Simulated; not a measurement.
## How many bands does the GW gap of K2YInBr6 (double perovskite (elpasolite)) (Fm-3m) need?

Aim: see how the G0W0 gap of K2YInBr6 (double perovskite (elpasolite)) (Fm-3m) on LDA moves with empty bands and screening cutoff, and what each rung costs.

Calculated with an electronic-structure code; G0W0 on LDA, plane waves, PAW.

The structure was built from a prototype and need not be the compound's stable phase.

### Step 1. Starting point

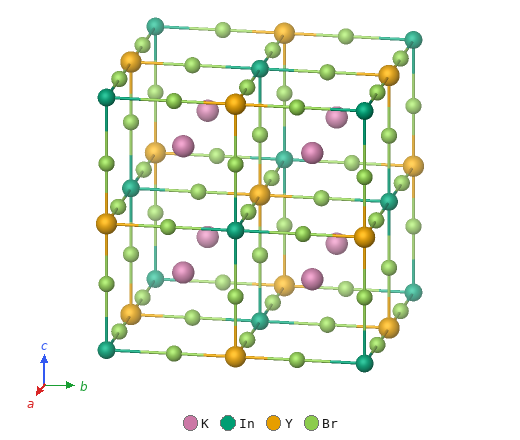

The starting structure, seen slightly off an axis (potassium pink, indium teal, yttrium orange, bromine green). This picture shows the conventional cell, with its axes. Some periodic images of atoms are drawn too.

The structure was relaxed with LDA. The structure type comes from a generator and need not be one that this composition takes. The runs that relaxed it are not among those shown. The default PAW set here is soft_2. Its files were made with PBE.

### Step 2. 182 empty bands, screening to 36 eV

G0W0 replaces the xc potential by the self-energy, built once from these orbitals. Only a window of levels is corrected, while the sums run over the empty bands that the input names.

File input.yaml:

```yaml
crystal:
  lattice:
    - [0.0, 5.7062557021, 5.7062557021]
    - [5.7062557021, 0.0, 5.7062557021]
    - [5.7062557021, 5.7062557021, 0.0]
  atoms:
    - { symbol: K, position: [0.25, 0.25, 0.25] }
    - { symbol: K, position: [0.75, 0.75, 0.75] }
    - { symbol: In, position: [0.0, 0.0, 0.0] }
    - { symbol: "Y", position: [0.5, 0.5, 0.5] }
    - { symbol: Br, position: [0.2615945249, 0.7384054751, 0.7384054751] }
    - { symbol: Br, position: [0.2615945249, 0.7384054751, 0.2615945249] }
    - { symbol: Br, position: [0.7384054751, 0.2615945249, 0.7384054751] }
    - { symbol: Br, position: [0.7384054751, 0.2615945249, 0.2615945249] }
    - { symbol: Br, position: [0.7384054751, 0.7384054751, 0.2615945249] }
    - { symbol: Br, position: [0.2615945249, 0.2615945249, 0.7384054751] }
kpoints:
  mp_grid: { grid: [2, 2, 2] }
hamiltonian:
  xc: lda
scf:
  occupations: { method: fixed }
gw:
  n_empty_bands: 182
  ecut_chi: 36
  qp_bands: [v3, c3]
  qp_kpoints: band_edges
  screening: { model: contour_deformation }
```

Started as:

```
> dft run input.yaml --threads 4 --pin off --max-ram 17510MiB --backend cpu --events-out ev --progress --plain --runs-dir out
```

Numbers of over 12 decimals in the logs are rounded to 6 here.

Output:

```text
Engine: dft, aarch64-unknown-linux-gnu
Pseudopotentials: kind: paw
Pseudopotential: K, paw, valence charge 9, recommended cutoff 420 eV (normal), K.paw
Pseudopotential: In, paw, valence charge 13, recommended cutoff 420 eV (normal), In.paw
Pseudopotential: Y, paw, valence charge 11, recommended cutoff 420 eV (normal), Y.paw
Pseudopotential: Br, paw, valence charge 7, recommended cutoff 420 eV (normal), Br.paw
Functional definition: SPW92
  exchange = slater_x
  correlation = pw_c
Crystal: 10 atoms, lattice volume = 371.607 Å³
Basis set: ecut = 420 eV, 7343 PW (Γ)
Bands: 52, of which v1, the nominal top of the filled ones, is band 42 counted from 1 (41 counted from 0)
Symmetry: 48 space group operations
Space group: Fm-3m (ITA 225), of the structure as read, at distance tolerance 7.2e-5 Å
k-points: 3 of 8
Non-local potential: K, projectors of the file, l = 0: 3, l = 1: 2, l = 2: 2
Non-local potential: In, projectors of the file, l = 0: 2, l = 1: 2, l = 2: 2, l = 3: 2
Non-local potential: Y, projectors of the file, l = 0: 3, l = 1: 2, l = 2: 2, l = 3: 1
Non-local potential: Br, projectors of the file, l = 0: 2, l = 1: 2, l = 2: 2
PAW form: soft (Blöchl's): semilocal exchange-correlation on the pseudo side does not see the compensation charge
PAW frozen core: K, regenerated for the run's functional, and the local potential with it (the file was generated under x = pbe(κ = 0.804, μ = 0.219515), c = pbe(β = 0.066725))
PAW frozen core: In, regenerated for the run's functional, and the local potential with it (the file was generated under x = pbe(κ = 0.804, μ = 0.219515), c = pbe(β = 0.066725))
PAW frozen core: Y, regenerated for the run's functional, and the local potential with it (the file was generated under x = pbe(κ = 0.804, μ = 0.219515), c = pbe(β = 0.066725))
PAW frozen core: Br, regenerated for the run's functional, and the local potential with it (the file was generated under x = pbe(κ = 0.804, μ = 0.219515), c = pbe(β = 0.066725))
PAW one-centre angular grid: K, 110 points (default); XC on 64 Gauss nodes
PAW one-centre angular grid: In, 590 points (default); XC on 64 Gauss nodes
PAW one-centre angular grid: Y, 590 points (default); XC on 64 Gauss nodes
PAW one-centre angular grid: Br, 110 points (default); XC on 64 Gauss nodes
Initial density: superposition of atomic densities (neutral atoms: chi_scale 0, normalization atom), corrected by the library's trained network
Initial wavefunctions: pseudopotential atomic-orbital guess
Functional: x = slater, c = lda
SCF iter   1: F=—  HF=-28372.919723 eV  |F-HF|=—  |Δ(HF+E_count)|=         —  Δρ=4.44e-3  dr2=5.46e-2  ethr=1.77e-3  ⟨swp⟩=5.7  Hψ=536  notcnv=0  defer=17
preconditioner: auto → Resta (q_TF=auto, 2.129 Å⁻¹)  ε∞=2.9  [insulator: Δε(μ)=1.904 eV  Ē_g=11.855 eV  n_scr=58 (ndim 8)  ℏωp=16.3 eV  f_vac=0.098  ε∞_Penn≈2.9]
SCF iter   2: F=—  HF=-28372.908221 eV  |F-HF|=—  |Δ(HF+E_count)|=   1.15e-2  Δρ=2.10e-3  dr2=9.37e-3  ethr=6.50e-5  ⟨swp⟩=2.7  Hψ=268  notcnv=0  defer=20
SCF iter   3: F=—  HF=-28372.905909 eV  |F-HF|=—  |Δ(HF+E_count)|=   2.31e-3  Δρ=6.02e-4  dr2=1.19e-3  ethr=1.12e-5  ⟨swp⟩=2.7  Hψ=253  notcnv=0  defer=20
SCF iter   4: F=—  HF=-28372.905723 eV  |F-HF|=—  |Δ(HF+E_count)|=   1.86e-4  Δρ=1.03e-4  dr2=5.59e-5  ethr=1.42e-6  ⟨swp⟩=2.0  Hψ=217  notcnv=0  defer=18
SCF iter   5: F=—  HF=-28372.905732 eV  |F-HF|=—  |Δ(HF+E_count)|=   8.60e-6  Δρ=3.94e-5  dr2=5.22e-6  ethr=6.65e-8  ⟨swp⟩=2.0  Hψ=224  notcnv=0  defer=15
SCF iter   6: F=—  HF=-28372.905736 eV  |F-HF|=—  |Δ(HF+E_count)|=   4.05e-6  Δρ=4.97e-6  dr2=1.59e-7  ethr=6.21e-9  ⟨swp⟩=2.7  Hψ=267  notcnv=0  defer=15
SCF iter   7: F=-28372.905736 eV  HF=-28372.905736 eV  |F-HF|=3.64e-9  |Δ(HF+E_count)|=   4.48e-8  Δρ=1.68e-6  dr2=1.42e-8  ethr=1.19e-10  ⟨swp⟩=19.7  Hψ=675  notcnv=0
SCF 1 converged in 7 iterations: F = -28372.905736 eV  dr2 = 1.42e-8
  greatest PAW one-centre occupation: 0.992 electrons in one spin orbital (limit 2), on the Y atom at site 3 (counted from 0), in its partial waves of l = 0
NSCF: frozen V_eff on 3 k-points
G₀W₀ screening: q 1/3
[... further progress lines ...]
NSCF: frozen V_eff on 1 k-points
NSCF: frozen V_eff on 1 k-points
SCF converged after 7 iterations
Free energy (F): -28372.905736 eV
Harris-Foulkes:  -28372.905736 eV  (|F-HF|=3.64e-9)
Internal energy: -28372.905736 eV  (E = F + TS)
E sigma→0 (E₀):  -28372.905736 eV
Fermi energy:    3.349094 eV
--- Per-component energies (eV) ---
  E_band       = -660.681698
  E_kinetic    = 1858.601548
  E_local      = -5347.304499  (includes V_loc(G=0)·N_el)
  E_nonlocal   = 884.722519
  E_hartree    = 1842.929596
  E_xc         = -2221.792897
  E_vxc        = -1259.288977  (∫ρ·V_xc dr)
  E_paw        = -21182.940427  (= ΣΔE_a)
  E_vpaw       = -483.273518  (= ΣTr[D̂ρ^β])
  E_aug_tail   = 0.000017  (compensation charges beyond the density's cutoff)
  E_ewald      = -4209.489781
  E_core_change = 2.368190  (= ΣΔE_core)
  E_smearing   = -0.000000  (= −TS)
  E_closure    = -0.000000  (closes the sum)
  Σ components = -28372.905736   (vs F -28372.905736, Δ=0.00e0)
--- Band table (eV) ---
  k-point 0: bands = [... 38 lower, 1.4819, 1.4819, 1.4819, 2.2286, 5.2336, 5.8108, 5.8108, 5.8108, ... 6 higher]
  k-point 1: bands = [... 38 lower, 1.1506, 1.1506, 1.2612, 3.3491, 5.4467, 5.9478, 5.9478, 6.6432, ... 6 higher]
  k-point 2: bands = [... 38 lower, 0.9840, 0.9840, 1.4697, 2.5458, 5.8480, 6.3747, 6.3747, 6.9094, ... 6 higher]
--- G₀W₀: contour deformation, 6 samples at zero and on the imaginary axis and 2 off it, 8 q-points, 182 empty bands' worth ---
  eigenvalues of the whole cell's RPA ε∞ on this k-mesh (on a slab, of 1 + 4πα/V) = 4.0209, 4.0209, 4.0209; static W/v taken at q = 0 is 0.248698
  bands read: the sum over 224 bands ends inside a degenerate multiplet in 2 slots, whose members it reads at an even weight; the widest, k=0: bands 223 to 225 (counted from 1) at 2/3 each
  gw.qp_kpoints: band_edges: 3 of 3 stored k-points solved, in 1 pass; an edge of the gap read off the rows below is read off those points alone
    ik  band        ε_KS         Σx   Σc(E_QP)       V_xc       Z   E_QP_lin       E_QP  E_QP is
     0    40      1.4819   -19.6954     2.9470   -16.1852  0.7645     0.9113     0.9187  root
     0    41      1.4819   -19.6954     2.9470   -16.1852  0.7645     0.9113     0.9187  root
     0    42      2.2286   -16.4240     1.3522   -15.1122  0.7714     2.2689     2.2690  root
     0    43      5.2336    -3.4158    -3.1419    -7.3840  0.8255     6.0729     6.0599  root
     0    44      5.8108    -7.3097    -4.1739   -12.9650  0.7780     7.3572     7.2921  root
     0    45      5.8108    -7.3097    -4.1739   -12.9650  0.7780     7.3572     7.2921  root
     1    40      1.1506   -19.1522     2.9489   -15.6030  0.7609     0.5414     0.5504  root
     1    41      1.2612   -19.3705     2.9753   -15.7894  0.7619     0.6466     0.6555  root
     1    42      3.3491   -17.8344     1.4658   -16.4629  0.7863     3.4434     3.4435  root
     1    43      5.4467    -6.3912    -3.7106   -11.3874  0.7945     6.7724     6.7324  root
     1    44      5.9478    -7.7800    -4.0216   -13.3063  0.7795     7.5182     7.4525  root
     1    45      5.9478    -7.7800    -4.0216   -13.3063  0.7795     7.5182     7.4525  root
     2    40      0.9840   -19.2646     2.9767   -15.7020  0.7598     0.3896     0.3982  root
     2    41      1.4697   -19.6509     2.9425   -16.1441  0.7645     0.8980     0.9055  root
     2    42      2.5458   -16.9761     1.3112   -15.8169  0.7765     2.6972     2.6977  root
     2    43      5.8480    -7.2477    -4.2677   -13.0118  0.7765     7.4119     7.3444  root
     2    44      6.3747    -8.8137    -4.4571   -14.9107  0.7630     8.1090     8.0145  root
     2    45      6.3747    -8.8137    -4.4571   -14.9107  0.7630     8.1090     8.0145  root
```

Elapsed: 15 s, on 4 threads of Arm Neoverse V1, shared host; peak memory 1.1 GiB; 56 s of CPU time.

This step gave:

* bands summed: 224
* RPA ε∞ on this mesh (eigenvalues): 4.021, 4.021, 4.021
* plane waves in the screening matrix: 169
* q-points in the mesh: 8
* G0W0 gap on the mesh: 2.616 eV
* k of the valence top: 0, 0, -0.5
* k of the conduction bottom: 0, 0, 0
* starting gap on the mesh: 1.884 eV
* Z at the valence top: 0.7863
* Z at the conduction bottom: 0.8255
* least direct G0W0 gap on the computed points: 3.289 eV

The gap on the mesh goes from 1.88 eV to 2.62 eV, a correction of +0.73 eV. Between the two edge states, bare exchange in place of the xc potential would open the gap by 5.34 eV, and correlation takes back 4.61 eV.

### Step 3. 515 empty bands, screening to 72 eV

Bands and screening cutoff are moved together, since each hides the error of the other.

Changes to input.yaml since step 2:

```diff
@@ -23,4 +23,4 @@
 gw:
-  n_empty_bands: 182
-  ecut_chi: 36
+  n_empty_bands: 515
+  ecut_chi: 72
   qp_bands: [v3, c3]
```

Output:

```text
[...]
Crystal: 10 atoms, lattice volume = 371.607 Å³
Basis set: ecut = 420 eV, 7343 PW (Γ)
Bands: 52, of which v1, the nominal top of the filled ones, is band 42 counted from 1 (41 counted from 0)
[... 1 set-up line left out ...]
[...]
k-points: 3 of 8
[...]
SCF iter   1: F=—  HF=-28372.919723 eV  |F-HF|=—  |Δ(HF+E_count)|=         —  Δρ=4.44e-3  dr2=5.46e-2  ethr=1.77e-3  ⟨swp⟩=5.7  Hψ=536  notcnv=0  defer=17
[...]
SCF iter   7: F=-28372.905736 eV  HF=-28372.905736 eV  |F-HF|=3.64e-9  |Δ(HF+E_count)|=   4.48e-8  Δρ=1.68e-6  dr2=1.42e-8  ethr=1.19e-10  ⟨swp⟩=19.7  Hψ=675  notcnv=0
SCF 1 converged in 7 iterations: F = -28372.905736 eV  dr2 = 1.42e-8
[...]
NSCF: frozen V_eff on 3 k-points
G₀W₀ screening: q 1/3
[... further progress lines ...]
[...]
SCF converged after 7 iterations
Free energy (F): -28372.905736 eV
[...]
Internal energy: -28372.905736 eV  (E = F + TS)
E sigma→0 (E₀):  -28372.905736 eV
Fermi energy:    3.349094 eV
[...]
--- Band table (eV) ---
  k-point 0: bands = [... 38 lower, 1.4819, 1.4819, 1.4819, 2.2286, 5.2336, 5.8108, 5.8108, 5.8108, ... 6 higher]
  k-point 1: bands = [... 38 lower, 1.1506, 1.1506, 1.2612, 3.3491, 5.4467, 5.9478, 5.9478, 6.6432, ... 6 higher]
  k-point 2: bands = [... 38 lower, 0.9840, 0.9840, 1.4697, 2.5458, 5.8480, 6.3747, 6.3747, 6.9094, ... 6 higher]
[...]
0    40      1.4819   -19.6954     2.6494   -16.1852  0.7564     0.6029     0.6212  root
     0    41      1.4819   -19.6954     2.6494   -16.1852  0.7564     0.6029     0.6212  root
     0    42      2.2286   -16.4240     0.8985   -15.1122  0.7678     1.8090     1.8152  root
     0    43      5.2336    -3.4158    -3.2241    -7.3840  0.8249     5.9879     5.9777  root
     0    44      5.8108    -7.3097    -4.4877   -12.9650  0.7731     7.0140     6.9784  root
     0    45      5.8108    -7.3097    -4.4877   -12.9650  0.7731     7.0140     6.9784  root
     1    40      1.1506   -19.1522     2.6699   -15.6030  0.7534     0.2510     0.2712  root
     1    41      1.2612   -19.3705     2.6918   -15.7894  0.7542     0.3516     0.3719  root
[...]
2    42      2.5458   -16.9761     0.8251   -15.8169  0.7719     2.2092     2.2116  root
     2    43      5.8480    -7.2477    -4.5840   -13.0118  0.7716     7.0652     7.0282  root
     2    44      6.3747    -8.8137    -4.8190   -14.9107  0.7568     7.7018     7.6526  root
     2    45      6.3747    -8.8137    -4.8190   -14.9107  0.7568     7.7018     7.6526  root
```

It took 64 s on 4 threads; peak memory 2.8 GiB.

Numbers from this step:

```
bands summed                                 : 557
RPA ε∞ on this mesh (eigenvalues)            : 3.980, 3.980, 3.980
plane waves in the screening matrix          : 531
q-points in the mesh                         : 8
G0W0 gap on the mesh                         : 3.037 eV
k of the valence top                         : 0, 0, -0.5
k of the conduction bottom                   : 0, 0, 0
starting gap on the mesh                     : 1.884 eV
Z at the valence top                         : 0.7813
Z at the conduction bottom                   : 0.8249
least direct G0W0 gap on the computed points : 3.540 eV
```

Against the run with 2×2×2 mesh, 182 empty bands, screening to 36 eV, the gap moves by +0.42 eV.

### Step 4. 1109 empty bands, screening to 120 eV

Changes to input.yaml since step 3:

```diff
@@ -23,4 +23,4 @@
 gw:
-  n_empty_bands: 515
-  ecut_chi: 72
+  n_empty_bands: 1109
+  ecut_chi: 120.0
   qp_bands: [v3, c3]
```

Output:

```text
[...]
Crystal: 10 atoms, lattice volume = 371.607 Å³
Basis set: ecut = 420 eV, 7343 PW (Γ)
Bands: 52, of which v1, the nominal top of the filled ones, is band 42 counted from 1 (41 counted from 0)
[... 1 set-up line left out ...]
[...]
k-points: 3 of 8
[...]
1    42      3.3491   -17.8344     0.6863   -16.4629  0.7785     2.6560     2.6640  root
[...]
2    42      2.5458   -16.9761     0.5754   -15.8169  0.7695     1.9537     1.9620  root
     2    43      5.8480    -7.2477    -4.7141   -13.0118  0.7706     6.9260     6.8980  root
     2    44      6.3747    -8.8137    -4.9842   -14.9107  0.7553     7.5225     7.4874  root
     2    45      6.3747    -8.8137    -4.9842   -14.9107  0.7553     7.5225     7.4874  root
[key lines of the parts left out:]
SCF converged after 7 iterations
Free energy (F): -28372.905736 eV
Fermi energy:    3.349094 eV
```

The job ended after 5.4 min (4 threads; peak memory 7 GiB).

This step gave:

* bands summed: 1151
* RPA ε∞ on this mesh (eigenvalues): 3.970, 3.970, 3.970
* plane waves in the screening matrix: 1067
* G0W0 gap on the mesh: 3.274 eV
* k of the valence top: 0, 0, -0.5
* k of the conduction bottom: 0, 0, 0
* starting gap on the mesh: 1.884 eV
* least direct G0W0 gap on the computed points: 3.706 eV

Against the run with 2×2×2 mesh, 515 empty bands, screening to 72 eV, the gap moves by +0.24 eV.

### Step 5. Changing the frequency model: 2×2×2 mesh, 1109 empty bands, screening to 120 eV, plasmon pole

A plasmon pole stands in for the full frequency dependence of the screening; this run shows what that costs in accuracy.

Changes to input.yaml since step 4:

```diff
@@ -27,2 +27,2 @@
   qp_kpoints: band_edges
-  screening: { model: contour_deformation }
+  screening: { model: godby_needs }
```

Output:

```text
[...]
Crystal: 10 atoms, lattice volume = 371.607 Å³
Basis set: ecut = 420 eV, 7343 PW (Γ)
Bands: 52, of which v1, the nominal top of the filled ones, is band 42 counted from 1 (41 counted from 0)
[... 1 set-up line left out ...]
[...]
k-points: 3 of 8
[...]
1    41      1.2612   -19.3705     2.4779   -15.7894  0.7796     0.1492     0.1581  root
[...]
2    42      2.5458   -16.9761     0.6262   -15.8169  0.7933     2.0118     2.0128  root
     2    43      5.8480    -7.2477    -4.6233   -13.0118  0.7954     7.0044     6.9888  root
     2    44      6.3747    -8.8137    -4.8583   -14.9107  0.7829     7.6272     7.6134  root
     2    45      6.3747    -8.8137    -4.8583   -14.9107  0.7829     7.6272     7.6134  root
[key lines of the parts left out:]
SCF converged after 7 iterations
Free energy (F): -28372.905736 eV
Fermi energy:    3.349094 eV
```

It took 6 min on 4 threads; peak memory 7 GiB.

This step gave:

```yaml
bands_summed: 1151
plasmon_pole_fit_frequency: 17.65 eV
rpa_eps_infinity_on_this_mesh_eigenvalues: 3.970, 3.970, 3.970
plane_waves_in_the_screening_matrix: 1067
g0w0_gap_on_the_mesh: 3.232 eV
k_of_the_valence_top: 0, 0, -0.5
k_of_the_conduction_bottom: 0, 0, 0
starting_gap_on_the_mesh: 1.884 eV
least_direct_g0w0_gap_on_the_computed_points: 3.700 eV
```

Against the run with 2×2×2 mesh, 1109 empty bands, screening to 120 eV, the gap moves by −0.04 eV.

### Step 6. Side by side

Times are wall times on 4 threads of Arm Neoverse V1, shared host, good to a factor of about two.

```
 mesh        files            frequency  bands summed  cutoff (eV)  start (eV)  G0W0 (eV)     time  host memory (GiB)
2×2×2  default PAW  contour deformation           224           36       1.884      2.616     15 s                1.1
2×2×2  default PAW  contour deformation           557           72       1.884      3.037     64 s                2.8
2×2×2  default PAW  contour deformation          1151          120       1.884      3.274  5.4 min                7.0
2×2×2  default PAW         plasmon pole          1151          120       1.884      3.232    6 min                7.0
```

How the two edges are built up, in eV (the quasiparticle level is the starting level plus Σx plus Σc less Vxc):

```
       run               edge  start      Σx     Σc     Vxc     Z    QP
 224 bands        valence top   3.35  -17.83   1.47  -16.46  0.79  3.44
 224 bands  conduction bottom   5.23   -3.42  -3.14   -7.38  0.83  6.06
 557 bands        valence top   3.35  -17.83   0.96  -16.46  0.78  2.94
 557 bands  conduction bottom   5.23   -3.42  -3.22   -7.38  0.82  5.98
1151 bands        valence top   3.35  -17.83   0.69  -16.46  0.78  2.66
1151 bands  conduction bottom   5.23   -3.42  -3.26   -7.38  0.82  5.94
```

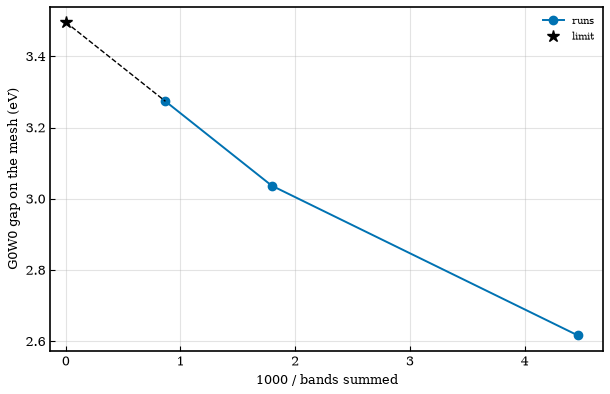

The gap against one over the number of bands; the dashed line carries the two highest rungs to the limit.

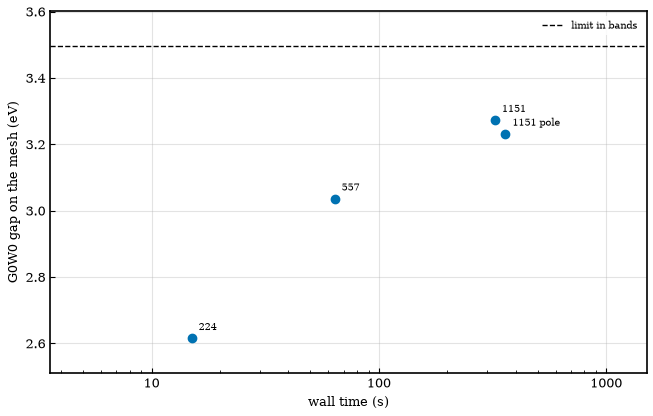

Result against wall time.

### Step 7. Summary of results

| Item | Value |
| --- | --- |
| 224 bands, 36 eV | 2.616 eV |
| 557 bands, 72 eV | 3.037 eV |
| 1151 bands, 120 eV | 3.274 eV |
| estimated limit in bands and cutoff | 3.50 eV |
| mesh and start | 2×2×2, LDA |

A line in one over the bands through the two highest rungs gives 3.50 eV, +0.22 eV from the top rung; the pair below gives 3.32 eV, so the estimate is still climbing. The rungs stand 0.88 eV (224 bands), 0.46 eV (557 bands) and 0.22 eV (1151 bands) from it. From 224 to 1151 bands the gap moves by +0.66 eV while the time grows 22-fold. Σc changes by −0.78 eV at the valence top and −0.12 eV at the conduction bottom, so the valence edge carries most of the change. The plasmon-pole model gives −0.04 eV against contour deformation, 3 % of the correction (the least direct gap moves by −0.01 eV), and saved no time in this program. The 2×2×2 mesh is coarse for this cell (its supercell is 16 Å along the shortest edge). The RPA ε∞ on it, from the LDA start, is 3.97; such meshes misread the long-range screening, most where the gap is narrow. The many-body steps are scalar-relativistic: spin-orbit coupling is not in them.

[Paths, hosts, dates, memory and timing lines, banners, echoed tables and standing remarks are left out of the program output.]

[Logs are printed without paths, hosts, clocks, repeated set-up lines and the standing remarks that a program may print on its own settings, such as how far it seeks lower states.]

[Runs of the session that timed out or met a known fault of the program may be left out.]

[Cells called generated may have been cut or substituted from an entry of the Crystallography Open Database or the Materials Project.]

[Hosts, paths, dates, database ids (printed as entryN), source tags and the programs' standing remarks are cut or masked in the printed files.]
